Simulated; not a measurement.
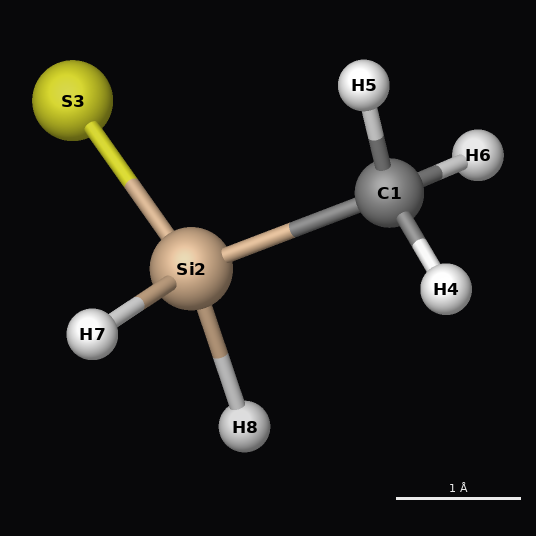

Numbered structure. The species has charge −1 and is a spin singlet. The geometry was computed by an optimisation with PBE0-D4/def2-TZVPD. No frequency run is at hand to confirm it as a minimum.

Give these bond angles: Si2–C1–H4, Si2–C1–H5, H4–C1–H5, H5–C1–H6, C1–Si2–S3, C1–Si2–H7, S3–Si2–H7, H7–Si2–H8.

```
    angle  degrees
Si2–C1–H4    111.5
Si2–C1–H5    110.0
 H4–C1–H5    108.7
 H5–C1–H6    107.8
C1–Si2–S3    115.5
C1–Si2–H7    103.2
S3–Si2–H7    115.6
H7–Si2–H8    102.0
```

Cost: the PBE0-D4/def2-TZVPD relaxation behind this (8 atoms in its input) took 18 s on 2 threads of Arm Neoverse V2. The host was shared with other jobs. The program was a development build.
